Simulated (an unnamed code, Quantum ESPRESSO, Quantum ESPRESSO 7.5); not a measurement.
## 1T-NbSSe, 1 layer: simulated STM images

What would a tunnelling microscope show on 1T-NbSSe, 1 layer at either bias?

Method: plane-wave DFT, PBEsol, GBRV ultrasoft pseudopotentials (geometry and cross-check by the unnamed code with PAW datasets; geometry under PBE), in Quantum ESPRESSO 7.5.

## Step 1: Set-up

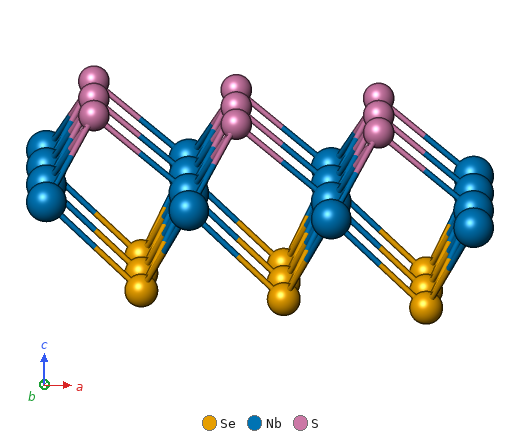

The starting structure, seen nearly edge on (selenium orange, niobium blue, sulfur pink). 3×3×1 cells are drawn. Some periodic images of atoms are drawn too.

The cell holds 3 atoms: 1 Se, 1 Nb and 1 S. Cell: a = 3.405 Å, b = 3.405 Å, c = 19.463 Å, α = 90.0°, β = 90.0°, γ = 120.0°. It derives from NbSSe. Vacuum lies along c.

This sheet is a model structure: its symmetry is held, and its stability is not tested here.

## Step 2: Relaxation with the unnamed code

The geometry comes first, from a plane-wave PAW code, so that the later runs on this slab share one structure.

File input.yaml:

```yaml
crystal:
  lattice:
    - [3.405, 0.0, 0.0]
    - [-1.7025, 2.9488164999, 0.0]
    - [0.0, 0.0, 19.4627737684]
  atoms:
    - { symbol: Se, position: [0.6666666667, 0.3333333333, 0.4110411031] }
    - { symbol: Nb, position: [0.0, 0.0, 0.505833503], spin: 1.0 }
    - { symbol: S, position: [0.3333333333, 0.6666666667, 0.5889588969] }
magnetization:
  spin_polarized: true
kpoints:
  mp_grid: { grid: [12, 12, 1] }
hamiltonian:
  xc: pbe
scf:
  occupations: { method: fermi_dirac, width: 0.05 }
  convergence: { dr2_threshold: 1.0e-08 }
relax:
  f_tol: 0.02
output:
  write_potential: true
  write_density: true
  volumetric_format: npy
```

Run with:

```sh
$ dft run input.yaml --threads 4 --pin off --max-ram 8192MiB --backend cpu --events-out ev --progress --plain --runs-dir out
```

Numbers of over 12 decimals in the logs are rounded to 6 here.

Output:

```text
Engine: dft, aarch64-unknown-linux-gnu
Pseudopotentials: kind: paw
Pseudopotential: Se, paw, valence charge 16, recommended cutoff 420 eV (normal), Se.paw
Pseudopotential: Nb, paw, valence charge 13, recommended cutoff 420 eV (normal), Nb.paw
Pseudopotential: S, paw, valence charge 6, recommended cutoff 420 eV (normal), S.paw
Functional definition: PBE
  parameter kappa = 0.804
  parameter beta = 0.066725
  exchange = pbe_x(kappa = kappa, mu = beta*pi^2/3)
  correlation = pbe_c(beta = beta)
Crystal: 3 atoms, lattice volume = 195.420 Å³
Basis set: ecut = 420 eV, 3821 PW (Γ), exchange–correlation on 48×48×270 points (8 copies of the dense FFT grid, shifted against one another)
Bands: 22, of which v1, the nominal top of the filled ones, is band 18 counted from 1 (17 counted from 0)
Symmetry: 6 space group operations
Space group: P3m1 (ITA 156), of the structure as read, at distance tolerance 5.8e-5 Å
Magnetic group: BNS 156.49 (UNI 1279), of the structure as read, at distance tolerance 5.8e-5 Å
k-points: 19 of 144 (time reversal used)
Non-local potential: Se, projectors of the file, l = 0: 2, l = 1: 2, l = 2: 3, l = 3: 1
Non-local potential: Nb, projectors of the file, l = 0: 3, l = 1: 2, l = 2: 2, l = 3: 1
Non-local potential: S, projectors of the file, l = 0: 2, l = 1: 2, l = 2: 2
PAW form: soft (Blöchl's): semilocal exchange-correlation on the pseudo side does not see the compensation charge
PAW one-centre angular grid: Se, 590 points (default); XC on 64 Gauss nodes
PAW one-centre angular grid: Nb, 590 points (default); XC on 64 Gauss nodes
PAW one-centre angular grid: S, 110 points (default); XC on 64 Gauss nodes
Initial density: superposition of atomic densities (neutral atoms: chi_scale 0, normalization atom)
Starting moments: Σ|m| = 1 μB on 1 of 3 sites
Initial wavefunctions: pseudopotential atomic-orbital guess
Functional: x = pbe(κ = 0.804, μ = 0.219515), c = pbe(β = 0.066725)
SCF iter   1: F=—  HF=-10926.364157 eV  |F-HF|=—  |Δ(HF+E_count)|=         —  Δρ=2.04e-2 (↑2.04e-2 ↓1.56e-2)  dr2=4.25e0  dr2_m=3.77e-2  M=0.507 μB ∫|m|=0.685 μB  β_m=0.30  ethr=3.10e-3  ⟨swp⟩=9.0  Hψ=4660  notcnv=0
Mixer restart at iter 1: flushing history
preconditioner: auto → LDOS  [metal: Δε(μ)=0.021 eV  Ē_g=7.961 eV  σ=0.050 eV  W_gap=0.10  n_scr=12 (ndim 8)  ℏωp=11.0 eV  f_vac=0.634  D(μ)=1.95/eV (n_scr^D=8)]
spin=Collinear: LDOS preconditioning applied to the charge; magnetization (m = ρ↑ − ρ↓) channel mixes plain (no charge-response kernel on spin).
SCF iter   2: F=—  HF=-10925.989133 eV  |F-HF|=—  |Δ(HF+E_count)|=   3.75e-1  Δρ=1.29e-2 (↑1.29e-2 ↓9.72e-3)  dr2=1.56e0  dr2_m=2.05e-2  M=0.459 μB ∫|m|=0.649 μB  β_m=0.50  ethr=3.10e-3  ⟨swp⟩=2.1  Hψ=1554  notcnv=0  defer=1
SCF iter   3: F=—  HF=-10925.988188 eV  |F-HF|=—  |Δ(HF+E_count)|=   9.45e-4  Δρ=3.29e-3 (↑3.29e-3 ↓3.08e-3)  dr2=4.14e-2  dr2_m=3.87e-3  M=0.352 μB ∫|m|=0.539 μB  β_m=0.64  ethr=3.10e-3  ⟨swp⟩=2.9  Hψ=1566  notcnv=0  defer=1
SCF iter   4: F=—  HF=-10926.030777 eV  |F-HF|=—  |Δ(HF+E_count)|=         —  Δρ=2.49e-3 (↑2.49e-3 ↓2.23e-3)  dr2=1.56e-3  dr2_m=9.62e-3  M=0.188 μB ∫|m|=0.298 μB  β_m=0.64  ethr=1.18e-4  ⟨swp⟩=2.4  Hψ=1531  notcnv=0
SCF iter   5: F=—  HF=-10926.032041 eV  |F-HF|=—  |Δ(HF+E_count)|=   1.26e-3  Δρ=1.36e-3 (↑1.35e-3 ↓1.36e-3)  dr2=5.64e-5  dr2_m=3.24e-3  M=0.147 μB ∫|m|=0.224 μB  β_m=0.82  ethr=4.47e-6  ⟨swp⟩=2.2  Hψ=1542  notcnv=0
SCF iter   6: F=—  HF=-10926.033801 eV  |F-HF|=—  |Δ(HF+E_count)|=   1.76e-3  Δρ=4.56e-4 (↑3.76e-4 ↓4.56e-4)  dr2=1.36e-4  dr2_m=2.98e-4  M=0.070 μB ∫|m|=0.097 μB  β_m=0.91  ethr=1.61e-7  ⟨swp⟩=4.1  Hψ=2304  notcnv=0
SCF iter   7: F=—  HF=-10926.034165 eV  |F-HF|=—  |Δ(HF+E_count)|=   3.63e-4  Δρ=2.04e-4 (↑2.04e-4 ↓1.92e-4)  dr2=2.53e-5  dr2_m=6.89e-5  M=0.035 μB ∫|m|=0.046 μB  β_m=0.95  ethr=1.61e-7  ⟨swp⟩=3.1  Hψ=1772  notcnv=0
SCF iter   8: F=—  HF=-10926.034274 eV  |F-HF|=—  |Δ(HF+E_count)|=   1.09e-4  Δρ=5.54e-5 (↑5.54e-5 ↓4.90e-5)  dr2=8.79e-6  dr2_m=3.95e-6  M=0.006 μB ∫|m|=0.006 μB  β_m=0.98  ethr=7.24e-8  ⟨swp⟩=3.0  Hψ=1748  notcnv=0
SCF iter   9: F=—  HF=-10926.034279 eV  |F-HF|=—  |Δ(HF+E_count)|=   5.47e-6  Δρ=2.08e-5 (↑1.85e-5 ↓2.08e-5)  dr2=5.57e-7  dr2_m=6.11e-7  M=-0.001 μB ∫|m|=0.002 μB  β_m=0.98  ethr=2.51e-8  ⟨swp⟩=2.0  Hψ=1517  notcnv=0
SCF iter  10: F=—  HF=-10926.034280 eV  |F-HF|=—  |Δ(HF+E_count)|=   5.28e-7  Δρ=7.35e-6 (↑7.35e-6 ↓4.37e-6)  dr2=1.22e-7  dr2_m=4.70e-8  M=-0.001 μB ∫|m|=0.001 μB  β_m=0.84  ethr=1.59e-9  ⟨swp⟩=2.9  Hψ=1657  notcnv=0
SCF iter  11: F=—  HF=-10926.034280 eV  |F-HF|=—  |Δ(HF+E_count)|=   1.03e-8  Δρ=2.69e-6 (↑2.69e-6 ↓1.81e-6)  dr2=9.30e-9  dr2_m=8.20e-9  M=-0.000 μB ∫|m|=0.000 μB  β_m=0.80  ethr=3.50e-10  ⟨swp⟩=2.2  Hψ=1500  notcnv=0
SCF iter  12: F=—  HF=-10926.034280 eV  |F-HF|=—  |Δ(HF+E_count)|=   1.75e-8  Δρ=7.14e-7 (↑6.83e-7 ↓7.14e-7)  dr2=1.77e-9  dr2_m=6.48e-10  M=-0.000 μB ∫|m|=0.000 μB  β_m=0.72  ethr=2.66e-11  ⟨swp⟩=2.8  Hψ=1646  notcnv=0
SCF iter  13: F=—  HF=-10926.034280 eV  |F-HF|=—  |Δ(HF+E_count)|=   2.39e-9  Δρ=1.36e-7 (↑1.15e-7 ↓1.36e-7)  dr2=4.83e-11  dr2_m=2.02e-11  M=0.000 μB ∫|m|=0.000 μB  β_m=0.78  ethr=5.06e-12  ⟨swp⟩=2.6  Hψ=1597  notcnv=0
SCF iter  14: F=-10926.034280 eV  HF=-10926.034280 eV  |F-HF|=6.55e-11  |Δ(HF+E_count)|=  3.18e-10  Δρ=3.87e-8 (↑3.27e-8 ↓3.87e-8)  dr2=7.86e-12  dr2_m=1.07e-12  M=0.000 μB ∫|m|=0.000 μB  ethr=1.00e-12  ⟨swp⟩=5.1  Hψ=4349  notcnv=0
WARN: the starting moments were not kept: the SCF closed with an absolute magnetisation of 5.1e-6 μB, where they sum to 1 μB in size (1 site). That is at most 0.1 of that sum. Measured as dr2_m measures the in/out step, that magnetisation stands 4.3e-12 eV from none, at or under the dr2_threshold of 1.0e-8 eV: it is no larger than a step whose dr2_m would equal this threshold. The system may hold no moment; this SCF  [...]
SCF 1 converged in 14 iterations: F = -10926.034280 eV  dr2 = 7.86e-12
  greatest PAW one-centre occupation: 1.000 electrons in one spin orbital (limit 2), on the Se atom at site 0 (counted from 0), in its partial waves of l = 2
relax step   1: F+E_penalty+E_count = -10926.03427964 eV  Δ(F+E_penalty+E_count) = +0.000e0 eV  max|allowed force component| = 1.409e0 eV/Å  Δτ_max = 0.0000 Å  (14 SCF iters, accepted)
Initial density: handed on by an earlier stage of this run
Starting moments: Σ|m| = 1 μB on 1 of 3 sites; this step starts from the density that it was given
Initial wavefunctions: those handed on with the density
iter 1 solved again at ethr=2.11e-4 eV; its pass at ethr=3.10e-3 eV (dr2=7.38e-2 eV) is discarded
[...]
SCF iter   5: F=—  HF=-10926.195134 eV  |F-HF|=—  |Δ(HF+E_count)|=   1.29e-5  Δρ=1.11e-5 (↑1.07e-5 ↓1.11e-5)  dr2=5.56e-7  dr2_m=3.25e-8  M=-0.000 μB ∫|m|=0.000 μB  β_m=0.77  ethr=1.64e-8  ⟨swp⟩=2.9  Hψ=1812  notcnv=0
SCF iter   6: F=—  HF=-10926.195135 eV  |F-HF|=—  |Δ(HF+E_count)|=   1.40e-6  Δρ=3.76e-6 (↑3.60e-6 ↓3.76e-6)  dr2=6.41e-8  dr2_m=6.10e-9  M=-0.000 μB ∫|m|=0.000 μB  β_m=0.76  ethr=1.59e-9  ⟨swp⟩=2.2  Hψ=1262  notcnv=0
SCF iter   7: F=—  HF=-10926.195135 eV  |F-HF|=—  |Δ(HF+E_count)|=   9.29e-8  Δρ=1.49e-6 (↑1.13e-6 ↓1.49e-6)  dr2=8.37e-9  dr2_m=1.91e-9  M=-0.000 μB ∫|m|=0.000 μB  β_m=0.79  ethr=1.83e-10  ⟨swp⟩=2.0  Hψ=1325  notcnv=0
iter 8 did not close the SCF: its close was put off for a magnetic moment that had not settled (scf_convergence_deferred on its scf_iter line)
SCF iter   8: F=-10926.195135 eV  HF=-10926.195135 eV  |F-HF|=2.04e-9  |Δ(HF+E_count)|=   2.89e-8  Δρ=5.09e-7 (↑3.73e-7 ↓5.09e-7)  dr2=7.59e-10  dr2_m=2.63e-10  M=-0.000 μB ∫|m|=0.000 μB  β_m=0.82  ethr=2.39e-11  ⟨swp⟩=6.6  Hψ=5224  notcnv=0
iter 9 did not close the SCF: its close was put off for a magnetic moment that had not settled (scf_convergence_deferred on its scf_iter line)
SCF iter   9: F=-10926.195135 eV  HF=-10926.195135 eV  |F-HF|=1.10e-9  |Δ(HF+E_count)|=   1.84e-9  Δρ=2.35e-7 (↑2.35e-7 ↓1.89e-7)  dr2=1.06e-10  dr2_m=6.64e-11  M=-0.000 μB ∫|m|=0.000 μB  β_m=0.91  ethr=2.17e-12  ⟨swp⟩=5.9  Hψ=4839  notcnv=0
SCF iter  10: F=-10926.195135 eV  HF=-10926.195135 eV  |F-HF|=1.38e-10  |Δ(HF+E_count)|=   1.17e-9  Δρ=9.43e-8 (↑9.43e-8 ↓7.19e-8)  dr2=1.79e-11  dr2_m=1.04e-11  M=-0.000 μB ∫|m|=0.000 μB  ethr=1.00e-12  ⟨swp⟩=5.1  Hψ=4412  notcnv=0
the starting moments were not kept: the SCF closed with an absolute magnetisation of 2.1e-5 μB, where they sum to 1 μB in size (1 site). That is at most 0.1 of that sum. Measured as dr2_m measures the in/out step, that magnetisation stands 6.6e-11 eV from none, at or under the dr2_threshold of 1.0e-8 eV: it is no larger than a step whose dr2_m would equal this threshold.
SCF 3 converged in 10 iterations: F = -10926.195135 eV  dr2 = 1.79e-11
relax step   3: F+E_penalty+E_count = -10926.19513515 eV  Δ(F+E_penalty+E_count) = -6.590e-2 eV  max|allowed force component| = 3.571e-1 eV/Å  Δτ_max = 0.0652 Å  (10 SCF iters, accepted)
[...]
relax step   4: F+E_penalty+E_count = -10926.20040153 eV  Δ(F+E_penalty+E_count) = -5.266e-3 eV  max|allowed force component| = 3.295e-2 eV/Å  Δτ_max = 0.0199 Å  (7 SCF iters, accepted)
SCF iter   1: F=—  HF=-10926.200471 eV  |F-HF|=—  |Δ(HF+E_count)|=         —  Δρ=3.59e-5 (↑3.59e-5 ↓2.78e-5)  dr2=3.08e-6  dr2_m=8.10e-7  M=-0.000 μB ∫|m|=0.000 μB  β_m=0.65  ethr=1.11e-7  ⟨swp⟩=2.3  Hψ=1921  notcnv=0
preconditioner: auto → LDOS  [metal: Δε(μ)=0.058 eV  Ē_g=7.852 eV  σ=0.050 eV  W_gap=0.27  n_scr=10 (ndim 8)  ℏωp=11.0 eV  f_vac=0.657  D(μ)=1.99/eV (n_scr^D=8)]
spin=Collinear: LDOS preconditioning applied to the charge; magnetization (m = ρ↑ − ρ↓) channel mixes plain (no charge-response kernel on spin).
SCF iter   2: F=—  HF=-10926.200433 eV  |F-HF|=—  |Δ(HF+E_count)|=   3.76e-5  Δρ=1.36e-5 (↑1.09e-5 ↓1.36e-5)  dr2=2.01e-7  dr2_m=1.44e-7  M=-0.000 μB ∫|m|=0.000 μB  β_m=0.54  ethr=8.79e-9  ⟨swp⟩=2.7  Hψ=1927  notcnv=0
SCF iter   3: F=—  HF=-10926.200434 eV  |F-HF|=—  |Δ(HF+E_count)|=   2.19e-7  Δρ=4.71e-6 (↑4.26e-6 ↓4.71e-6)  dr2=2.51e-8  dr2_m=2.29e-8  M=-0.000 μB ∫|m|=0.000 μB  β_m=0.62  ethr=5.73e-10  ⟨swp⟩=2.1  Hψ=1406  notcnv=0
iter 4 did not close the SCF: its close was put off for a magnetic moment that had not settled (scf_convergence_deferred on its scf_iter line)
SCF iter   4: F=-10926.200434 eV  HF=-10926.200434 eV  |F-HF|=9.93e-9  |Δ(HF+E_count)|=   7.95e-8  Δρ=8.02e-7 (↑7.63e-7 ↓8.02e-7)  dr2=2.37e-9  dr2_m=5.55e-10  M=-0.000 μB ∫|m|=0.000 μB  β_m=0.68  ethr=2.86e-11  ⟨swp⟩=7.1  Hψ=5578  notcnv=0
SCF iter   5: F=-10926.200434 eV  HF=-10926.200434 eV  |F-HF|=1.09e-9  |Δ(HF+E_count)|=   1.01e-8  Δρ=2.06e-7 (↑1.76e-7 ↓2.06e-7)  dr2=2.46e-10  dr2_m=2.42e-11  M=-0.000 μB ∫|m|=0.000 μB  ethr=6.76e-12  ⟨swp⟩=6.0  Hψ=4810  notcnv=0
the starting moments were not kept: the SCF closed with an absolute magnetisation of 6.1e-6 μB, where they sum to 1 μB in size (1 site). That is at most 0.1 of that sum. Measured as dr2_m measures the in/out step, that magnetisation stands 4.8e-12 eV from none, at or under the dr2_threshold of 1.0e-8 eV: it is no larger than a step whose dr2_m would equal this threshold.
SCF 5 converged in 5 iterations: F = -10926.200434 eV  dr2 = 2.46e-10
relax step   5: F+E_penalty+E_count = -10926.20043365 eV  Δ(F+E_penalty+E_count) = -3.213e-5 eV  max|allowed force component| = 1.776e-3 eV/Å  Δτ_max = 0.0011 Å  (5 SCF iters, accepted)
NSCF: frozen V_eff on 19 k-points
the band table was solved once a step of the walk had ended and its energy, with any forces and stress, was formed, with the checks that follow a solve (4622 applications of the Hamiltonian). They found nothing against the state; the energy, forces and stress were not computed again (output.eigenvalues in the input reference)
WARN: The input density's exchange-correlation potential varies sharply where the density is thin. Do not read a vacuum level from v_tot or v_xc, or from such a field of the output density. On a cell that repeats whose density bears no net charge and no dipole along the vacuum's axis use v_es (v_loc + v_h of the components); under efield.dipole_correction with no amplitude use v_es + v_field, which holds any external [...]
SCF converged after 5 iterations
Magnetization: -0.0000 μB (17.5000 up, 17.5000 down)
Absolute magnetization: 0.0000 μB (∫|ρ↑−ρ↓|, with the PAW one-centre terms)
Spin contamination: 0.0000 ħ² per cell (⟨S²⟩ above its minimum at these occupations)
Per-site moments (μB) at R_I (Å): [(8.625365797869592e-7, 1.077583), (-2.4323749296005605e-6, 1.022262), (-6.039846794512522e-7, 1.022262)]
Free energy (F): -10926.200434 eV
Harris-Foulkes:  -10926.200434 eV  (|F-HF|=1.09e-9)
Internal energy: -10926.183946 eV  (E = F + TS)
E sigma→0 (E₀):  -10926.192190 eV
Entropy (-TS):   -0.016488 eV (-5.496 meV/atom)
Fermi energy:    -0.069404 eV
--- Per-component energies (eV) ---
  E_band       = -874.164589
  E_kinetic    = 618.719460
  E_local      = -24412.015810  (includes V_loc(G=0)·N_el)
  E_nonlocal   = -448.625981
  E_hartree    = 11829.533276
  E_xc         = -376.879109
  E_vxc        = -398.553456  (∫ρ·V_xc dr)
  E_paw        = -5584.479775  (= ΣΔE_a)
  E_vpaw       = 107.245382  (= ΣTr[D̂ρ^β])
  E_aug_tail   = -0.000581  (compensation charges beyond the density's cutoff)
  E_ewald      = 7447.564574
  E_smearing   = -0.016488  (= −TS)
  E_closure    = -0.000000  (closes the sum)
  Σ components = -10926.200434   (vs F -10926.200434, Δ=0.00e0)
--- Forces (eV/Å), atoms counted from 1 ---
  atom   1  Se     0.00000000     0.00000000    -0.00177646
  atom   2  Nb     0.00000000     0.00000000     0.00159442
  atom   3  S      0.00000000    -0.00000000     0.00018088
  max |Σ_I F_I| component: 1.15e-6 eV/Å
--- Band table (eV; the first three rows and the last of 38) ---
  k-point 0 ↑: bands = [... 14 lower, -2.4787, -0.1043, -0.1043, -0.0249, -0.0249, 0.1398, 3.6461, 3.6461]
  k-point 1 ↑: bands = [... 14 lower, -2.1824, -1.0506, -0.6898, 0.0157, 0.5635, 0.5927, 3.2641, 3.5964]
  k-point 2 ↑: bands = [... 14 lower, -2.3901, -1.8208, -1.1827, -0.1789, 0.9497, 1.0616, 2.8370, 3.5435]
  k-point 18 ↓: bands = [... 14 lower, -3.3356, -3.2613, -3.1554, 1.2171, 1.2245, 1.3022, 3.6631, 3.8084]
--- Relaxed structure (5 steps of the walk, 5 accepted, 0 SCFs on fresh bases) ---
  F+E_penalty+E_count = -10926.20043365 eV   max|allowed force component| = 1.776e-3 eV/Å
  atoms:
    - { symbol: Se, position: [0.666667, 0.333333, 0.417174] }
    - { symbol: Nb, position: [-1.9652680964162752e-19, 0, 0.505565] }
    - { symbol: S, position: [0.333333, 0.666667, 0.583094] }
```

The job ended after 18 s (4 threads of Arm Neoverse V2, shared host; peak memory 0.57 GiB).

Step by step:

```
step  energy less that of the first step (eV)  largest force component (eV/Å)
   1                                   0.0000                          1.4089
   2                                  -0.0950                          1.3479
   3                                  -0.1609                          0.3571
   4                                  -0.1661                          0.0330
   5                                  -0.1662                          0.0018
```

Forces are held to the 6 operations that the run works with; a distortion that breaks them can't arise in this run.

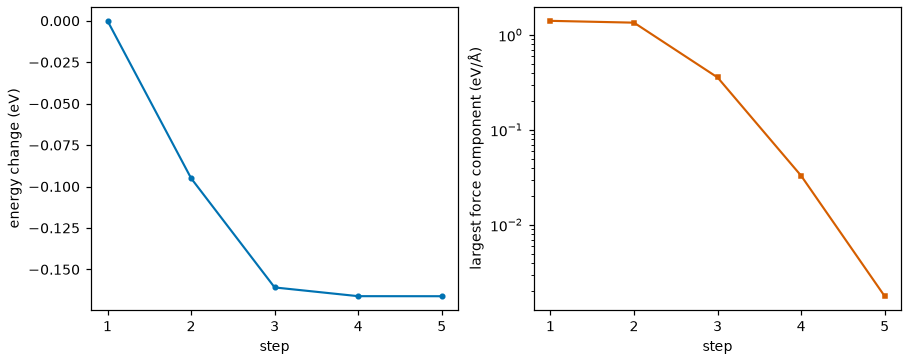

Energy and largest force along the relaxation.

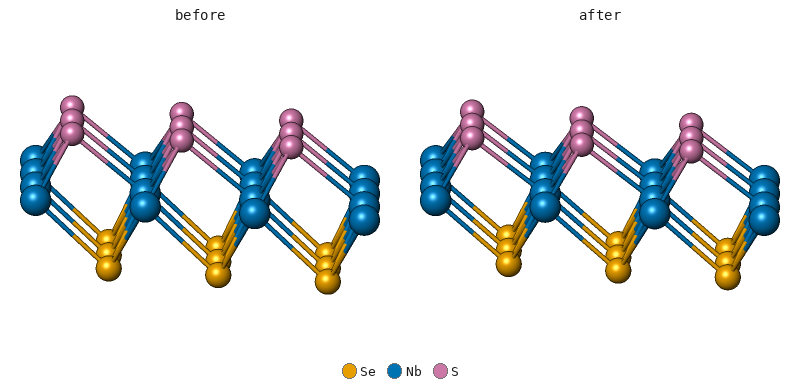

The structure before and after the relaxation, drawn at the same scale.

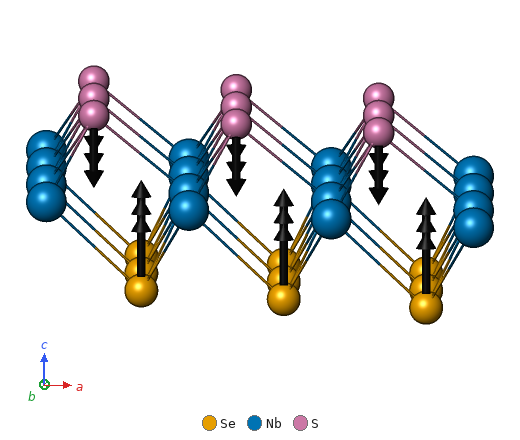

Displacements in the relaxation, exaggerated; the longest in the cell stands for 0.12 Å. 3×3×1 cells are drawn. Some periodic images of atoms are drawn too.

The atoms that moved most (Å):

```
atom     dx     dy      dz  length
 Se1  0.000  0.000   0.119   0.119
  S3  0.000  0.000  -0.114   0.114
 Nb2  0.000  0.000  -0.005   0.005
```

The relaxed structure:

```xyz
3
Lattice="3.4050 0.0000 0.0000 -1.7025 2.9488 0.0000 0.0000 0.0000 19.4628" Properties=species:S:1:pos:R:3
Se    1.7025    0.9829    8.1194
Nb    0.0000    0.0000    9.8397
S     0.0000    1.9659   11.3486
```

The relaxation lowers the energy by 55 meV an atom.

This step gave:

* free energy: -10926.2004 eV
* energy at zero smearing: -10926.1922 eV
* smearing term TS: 0.01649 eV
* Fermi energy: -0.06940 eV
* symmetry operations: 6

(Part 1 of 4 ends here.)

[Logs are printed without paths, hosts, clocks, repeated set-up lines and the standing remarks that a program may print on its own settings, such as how far it seeks lower states.]

[Hosts, paths, dates, database ids (printed as entryN), source tags and the programs' standing remarks are cut or masked in the printed files.]

[Maps of the electrostatic potential energy from the unnamed code leave out the sawtooth potential of an applied field or a dipole correction, so their vacuum need not be flat; planar profiles and work functions include it.]
